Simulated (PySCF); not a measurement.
# C5H9BrO: runs on many settings, part 2 of 2

PySCF 2.14.0. Atoms count from 0.

### Step 5. Spin-spin couplings: wB97X/def2-SVP

Job settings and geometry (Å):

```
{"job": {"kind": "j", "xc": "wB97X", "basis": "def2-SVP"}, "charge": 0, "multiplicity": 1}
C      2.336242    -0.353034    -0.491658
O      1.347377    -0.290930     0.511322
C      0.190661     0.382138     0.122474
C     -0.873583     0.481634     1.228498
C     -1.945153     0.026939     0.224979
C     -0.828193    -0.408843    -0.725274
Br    -1.014368     0.113513    -2.593903
H      1.999035    -0.935437    -1.355966
H      2.615912     0.651316    -0.830548
H      3.198561    -0.840559    -0.042329
H      0.434289     1.353879    -0.330330
H     -1.006166     1.463735     1.673476
H     -0.679216    -0.251810     2.006559
H     -2.620099    -0.760382     0.552634
H     -2.528458     0.857281    -0.168035
H     -0.634439    -1.480495    -0.716166
```

With the program's defaults for keys left out, this is: wB97X/def2-SVP indirect spin-spin coupling, non-relativistic, gas phase.

The program printed:

```text
coarse grid: 60664 points
cycle   1  E = -2844.6612206259  dE =  1.261e-01  |g| = 6.080e-01  |ddm| = 4.151e+00
cycle   2  E = -2844.6684320102  dE = -7.211e-03  |g| = 6.373e-01  |ddm| = 1.310e+00
cycle   3  E = -2844.7450405864  dE = -7.661e-02  |g| = 4.844e-02  |ddm| = 6.372e-01
cycle   4  E = -2844.7456677446  dE = -6.272e-04  |g| = 1.688e-02  |ddm| = 8.936e-02
cycle   5  E = -2844.7457565649  dE = -8.882e-05  |g| = 6.429e-03  |ddm| = 3.744e-02
cycle   6  E = -2844.7457692232  dE = -1.266e-05  |g| = 1.353e-03  |ddm| = 1.230e-02
cycle   7  E = -2844.7457703753  dE = -1.152e-06  |g| = 6.768e-04  |ddm| = 6.052e-03
final grid: 128672 points
cycle   8  E = -2844.7452551025  dE = -7.030e-07  |g| = 6.351e-04  |ddm| = 3.053e-03
cycle   9  E = -2844.7452551408  dE = -3.831e-08  |g| = 5.283e-04  |ddm| = 1.232e-03
cycle  10  E = -2844.7452551911  dE = -5.033e-08  |g| = 4.911e-05  |ddm| = 5.342e-04
cycle  11  E = -2844.7452551925  dE = -1.392e-09  |g| = 2.765e-05  |ddm| = 1.848e-04
cycle  12  E = -2844.7452551928  dE = -2.960e-10  |g| = 5.264e-06  |ddm| = 6.938e-05
converged SCF energy = -2844.7452551928

Indirect spin-spin couplings (Hz)
  i      j    bonds     total        FC       PSO       DSO        SD
  0 C    1 O    1     14.078    15.319    -1.112    -0.128         -
  0 C    2 C    2     -2.197    -1.962    -0.247     0.012         -
  0 C    3 C    3      8.600     8.654     0.025    -0.079         -
  0 C    4 C    4     -0.234    -0.239     0.072    -0.066         -
  0 C    5 C    3      1.555     1.520    -0.003     0.038         -
  0 C    7 H    1    169.163   168.192     0.078     0.893         -
  0 C    8 H    1    166.141   165.190     0.094     0.857         -
  0 C    9 H    1    184.393   183.561     0.039     0.793         -
  0 C   10 H    3      3.573     3.443    -0.028     0.158         -
  0 C   11 H    4     -0.279    -0.195     0.217    -0.301         -
  0 C   12 H    4     -0.403    -0.323     0.211    -0.291         -
  0 C   15 H    4      0.244     0.145    -0.033     0.132         -
  1 O    2 C    1     15.084    14.951     0.309    -0.176         -
  1 O    3 C    2    -16.110   -16.077    -0.012    -0.022         -
  1 O    4 C    3     -5.462    -5.557     0.071     0.024         -
  1 O    5 C    2     -4.945    -5.047     0.140    -0.038         -
  1 O    7 H    2     -2.849    -2.295    -0.632     0.078         -
  1 O    8 H    2     -2.250    -1.663    -0.682     0.096         -
  1 O    9 H    2    -11.706   -11.020    -0.728     0.041         -
  1 O   10 H    2     -2.576    -2.249    -0.351     0.024         -
  1 O   11 H    3     -1.670    -1.656    -0.120     0.106         -
  1 O   12 H    3     -6.234    -6.005    -0.064    -0.165         -
  1 O   13 H    4     -0.620    -0.672    -0.066     0.118         -
  1 O   15 H    3     -3.511    -3.386     0.035    -0.160         -
  2 C    3 C    1     75.123    74.444     0.376     0.304         -
  2 C    4 C    2    -10.181   -10.191    -0.104     0.114         -
  2 C    5 C    1     77.665    77.350    -0.073     0.388         -
  2 C    7 H    3      1.030     0.999    -0.111     0.141         -
  2 C    8 H    3      2.756     2.714    -0.134     0.175         -
  2 C    9 H    3     11.563    11.757     0.294    -0.488         -
  2 C   10 H    1    171.070   169.979    -0.423     1.514         -
  2 C   11 H    2     -4.288    -4.453     0.141     0.024         -
  2 C   12 H    2     -7.789    -8.127     0.240     0.098         -
  2 C   13 H    3     11.526    11.641     0.188    -0.303         -
  2 C   14 H    3      0.851     0.770     0.077     0.004         -
  2 C   15 H    2     -6.306    -6.626     0.097     0.223         -
  3 C    4 C    1     65.809    64.772     0.789     0.248         -
  3 C    5 C    2     -7.741    -7.861    -0.003     0.122         -
  3 C    7 H    4     -0.481    -0.421     0.196    -0.256         -
  3 C    8 H    4     -0.276    -0.238     0.174    -0.212         -
  3 C   10 H    2     -4.403    -4.606     0.175     0.028         -
  3 C   11 H    1    167.016   165.657     0.408     0.951         -
  3 C   12 H    1    156.590   155.180     0.408     1.001         -
  3 C   13 H    2     -3.714    -3.909     0.336    -0.141         -
  3 C   14 H    2     -6.019    -6.296     0.318    -0.041         -
  3 C   15 H    3      1.176     1.111     0.146    -0.080         -
  4 C    5 C    1     73.186    72.737     0.117     0.332         -
  4 C   10 H    3      0.783     0.715     0.125    -0.057         -
  4 C   11 H    2     -3.637    -3.841     0.338    -0.134         -
  4 C   12 H    2     -5.486    -5.754     0.339    -0.070         -
  4 C   13 H    1    165.758   164.378     0.388     0.992         -
  4 C   14 H    1    159.031   157.560     0.388     1.083         -
  4 C   15 H    2     -4.626    -4.894     0.203     0.065         -
  5 C    7 H    4      0.790     0.570    -0.235     0.456         -
  5 C    8 H    4      1.098     1.032     0.070    -0.004         -
  5 C    9 H    4     -0.262    -0.255     0.182    -0.190         -
  5 C   10 H    2     -6.039    -6.369     0.036     0.294         -
  5 C   11 H    3     14.825    14.843     0.259    -0.277         -
  5 C   12 H    3      0.918     0.716     0.187     0.015         -
  5 C   13 H    2     -4.243    -4.499     0.162     0.094         -
  5 C   14 H    2     -9.042    -9.415     0.172     0.201         -
  5 C   15 H    1    181.260   180.147    -0.476     1.589         -
  7 H    8 H    2     -5.994    -5.724     1.718    -1.988         -
  7 H    9 H    2     -8.283    -7.850     1.857    -2.289         -
  7 H   10 H    4      0.929     0.746     0.199    -0.015         -
  7 H   11 H    5     -0.394    -0.029     0.912    -1.276         -
  7 H   12 H    5     -0.252    -0.008     0.678    -0.922         -
  7 H   13 H    6     -0.220     0.012     0.513    -0.745         -
  7 H   14 H    6     -0.377     0.021     0.612    -1.010         -
  7 H   15 H    5      1.058     0.134    -1.151     2.075         -
  8 H    9 H    2     -8.575    -8.048     1.887    -2.414         -
  8 H   10 H    4      1.431     0.495    -1.370     2.307         -
  8 H   12 H    5     -0.310     0.016     0.821    -1.147         -
  8 H   13 H    6     -0.380    -0.009     0.826    -1.197         -
  8 H   14 H    6     -0.267    -0.011     0.524    -0.780         -
  9 H   10 H    4     -0.449    -0.045     1.126    -1.531         -
  9 H   11 H    5     -0.364    -0.036     0.786    -1.115         -
  9 H   12 H    5     -0.246    -0.037     0.522    -0.731         -
  9 H   13 H    6     -0.212     0.083     0.696    -0.990         -
  9 H   14 H    6     -0.405    -0.010     0.848    -1.243         -
 10 H   11 H    3      6.173     5.721    -0.156     0.608         -
 10 H   12 H    3      4.120     4.685     1.593    -2.158         -
 10 H   13 H    4     -1.330    -0.788     1.424    -1.966         -
 10 H   14 H    4      0.655     0.289    -0.030     0.396         -
 10 H   15 H    3      3.023     3.437     1.467    -1.881         -
 11 H   12 H    2     -9.675    -9.321     1.800    -2.154         -
 11 H   13 H    3      1.866     2.324     1.281    -1.739         -
 11 H   14 H    3      7.256     6.879     0.025     0.351         -
 11 H   15 H    4     -1.058    -0.553     1.471    -1.977         -
 12 H   13 H    3      6.997     6.730     0.043     0.224         -
 12 H   14 H    3      6.478     7.050     1.688    -2.259         -
 12 H   15 H    4      0.742     0.402     0.024     0.317         -
 13 H   14 H    2     -9.885    -9.809     1.795    -1.871         -
 13 H   15 H    3      6.495     5.863    -0.087     0.719         -
 14 H   15 H    3      5.149     5.595     1.561    -2.007         -
```

Run time: 60 s. Hardware: 1 thread of Arm Neoverse V1, shared host; peak memory 0.95 GiB.

The basis is not made for couplings: without tight functions at the nuclei these values are rough.

In short: J(C5,H15) 181.3 Hz, J(C0,H7) 173.2 Hz, J(C2,H10) 171.1 Hz (means over like pairs).

### Step 6. TDDFT and polarisability: HF/pcSseg-1 in benzene

Settings changed since step 5:

```diff
@@ -1,2 +1,2 @@
-{"job": {"kind": "j", "xc": "wB97X", "basis": "def2-SVP"}, "charge": 0, "multiplicity": 1}
+{"job": {"kind": "uv", "xc": "HF", "basis": "pcSseg-1", "solvent": "benzene", "nstates": 6, "ntriplets": 2, "tda": true, "scf": {"conv": 1e-11}}, "charge": 0, "multiplicity": 1}
 C      2.336242    -0.353034    -0.491658
```

Level: TDA HF/pcSseg-1, vertical, IEF-PCM benzene (non-equilibrium linear response), core orbitals frozen in the response.

The program printed:

```text
final grid: 128672 points
cycle   1  E = -2841.3503544549  dE =  3.436e-01  |g| = 7.361e-01  |ddm| = 3.528e+00
cycle   2  E = -2841.4453579954  dE = -9.500e-02  |g| = 3.808e-01  |ddm| = 7.689e-01
cycle   3  E = -2841.4739711061  dE = -2.861e-02  |g| = 8.693e-02  |ddm| = 3.195e-01
cycle   4  E = -2841.4761148428  dE = -2.144e-03  |g| = 2.242e-02  |ddm| = 9.751e-02
cycle   5  E = -2841.4762606566  dE = -1.458e-04  |g| = 4.998e-03  |ddm| = 3.415e-02
cycle   6  E = -2841.4762731527  dE = -1.250e-05  |g| = 1.626e-03  |ddm| = 1.139e-02
cycle   7  E = -2841.4762750636  dE = -1.911e-06  |g| = 5.974e-04  |ddm| = 5.064e-03
cycle   8  E = -2841.4762753138  dE = -2.502e-07  |g| = 1.868e-04  |ddm| = 1.773e-03
cycle   9  E = -2841.4762753410  dE = -2.721e-08  |g| = 6.002e-05  |ddm| = 5.921e-04
cycle  10  E = -2841.4762753429  dE = -1.827e-09  |g| = 2.154e-05  |ddm| = 1.463e-04
cycle  11  E = -2841.4762753431  dE = -2.192e-10  |g| = 5.824e-06  |ddm| = 4.724e-05
cycle  12  E = -2841.4762753431  dE = -3.320e-11  |g| = 1.529e-06  |ddm| = 1.814e-05
cycle  13  E = -2841.4762753431  dE = -3.638e-12  |g| = 5.989e-07  |ddm| = 4.586e-06
converged SCF energy = -2841.4762753431

Static polarisability (au): isotropic 77.085, principal 63.656 76.659 90.941

Singlet excitations
state   eV       nm        f      main configurations
  1   7.3690    168.3   0.00145   H->L 0.67, H->L+3 0.16
  2   7.4327    166.8   0.00297   H-1->L 0.70, H-1->L+3 0.19
  3   9.3406    132.7   0.28095   H-2->L 0.56
  4   9.6982    127.8   0.32763   H-3->L 0.62
  5  10.0898    122.9   0.01781   H->L+1 0.61
  6  10.3159    120.2   0.14827   H->L+2 0.28, H-2->L+2 0.19

Triplet excitations (Tamm-Dancoff, eV): 6.4550 6.4981
```

It took 15 s on 1 thread of Arm Neoverse V1, shared host; peak memory 0.94 GiB.

In short: HOMO -10.60 eV, LUMO 3.85 eV; lowest singlet 7.37 eV.

### Step 7. Run by run: electronic excitations

Excitations and ground-state properties, with basis size and wall time:

```csv
run,lowest singlet (eV),brightest (eV),f,gap (eV),α (Å³),μ (D),functions,time
PBE0/def2-SVPD,5.85,7.50,0.046,7.22,12.53,1.16,236,67 s
HF/pcSseg-1 in benzene,7.37,9.70,0.328,14.45,11.42,1.25,188,15 s
```

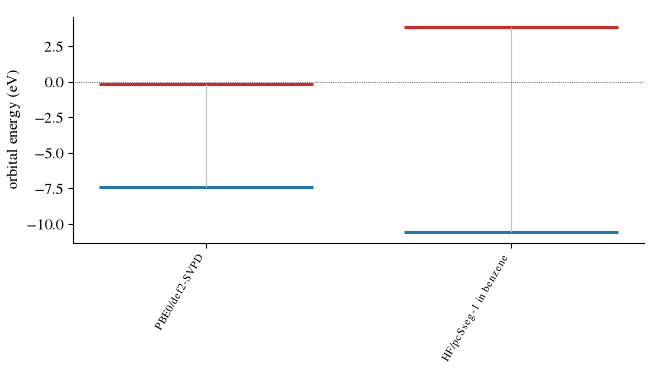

HOMO (blue) and LUMO (red) run by run.

### Step 8. Side by side: spin-spin couplings

Couplings (Hz), each a mean over the pairs like the one named, with basis size and wall time:

```csv
run,C2–H10,C5–H15,C0–H7,C3–H11,C4–H13,C4–H14,C3–H12,functions,time
BP86/ANO-RCC-VDZP,127.7,127.3,111.1,107.5,106.5,103.6,99.3,156,4.3 min
wB97X/def2-SVP,171.1,181.3,173.2,167.0,165.8,159.0,156.6,161,60 s
```

### Step 9. Results

This closing draws on all 2 parts.

| quantity | value |
| --- | --- |
| 13C shifts against TMS (PBE0/pcSseg-1) | 89.8, 59.7, 58.8, 28.7, 27.0 ppm |
| 1H shifts against TMS (PBE0/pcSseg-1, means over atoms taken as alike) | 4.19, 3.95, 3.58, 2.50, 2.48, 1.95, 1.91 ppm |
| 17O shifts against H2O (PBE0/pcSseg-1) | 62.7 ppm |
| 79Br shifts against HBr (PBE0/pcSseg-1) | 517 ppm |
| lowest singlet (PBE0/def2-SVPD) | 5.85 eV (212 nm), f = 0.008 |
| brightest single state of those computed | state 6, 7.50 eV, f = 0.046 |
| lowest triplet | 5.33 eV |
| largest coupling of the table (BP86/ANO-RCC-VDZP) | 1J(C,H) C2–H10, 127.7 Hz |
| range of the lowest singlet | 5.85 to 7.37 eV |
| range of J(C2,H10), mean over like pairs | 127.7 to 171.1 Hz |

Single values in the summary come from the first run of each kind that ended normally (PBE0/pcSseg-1; PBE0/def2-SVPD; BP86/ANO-RCC-VDZP), which need not be the best level. C2 (sp3 CH bonded to O) lies farthest downfield among carbon, at 89.8 ppm; deshielded by the electronegative neighbour. The most deshielded hydrogen is H15 (hydrogen on an sp3 CH bonded to Br), at 4.19 ppm: its carbon carries Br, which withdraws density. At PBE0/pcSseg-1: Shielding is most anisotropic at Br6 (span 1371 ppm, paramagnetic term -1018 ppm). The first singlet state (HOMO→LUMO 0.92) lies at 5.85 eV and is weak; of the 6 states computed, the strongest absorption comes from state 6 at 7.50 eV (the last computed, so partners may be missing). The lowest triplet lies 0.52 eV below the lowest singlet (triplets in Tamm-Dancoff, singlets in full TDDFT). States above −ε(HOMO) lie where TDDFT describes them poorly and they hang on the basis; the brightest is among them. Of the pairs tabulated at BP86/ANO-RCC-VDZP, C2–H10 couples most strongly (127.7 Hz; Fermi contact 126.4 Hz). Couplings across rotatable bonds belong to this one conformer; where others are populated, the observed values are averages. The lowest singlet runs from 5.85 eV (PBE0/def2-SVPD) to 7.37 eV (HF/pcSseg-1 in benzene), while the orbital gap spans 7.22 to 14.45 eV. The lowest state need not be the same one in every run. The runs solved for a few states only, so the brightest column depends on that window. The coupling C2–H10, as a mean over pairs of its kind, runs from 127.7 Hz (BP86/ANO-RCC-VDZP) to 171.1 Hz (wB97X/def2-SVP). Spin-orbit coupling is left out, which matters for shieldings and couplings at and beside the heavy atoms. Couplings from bases without tight functions are rough.
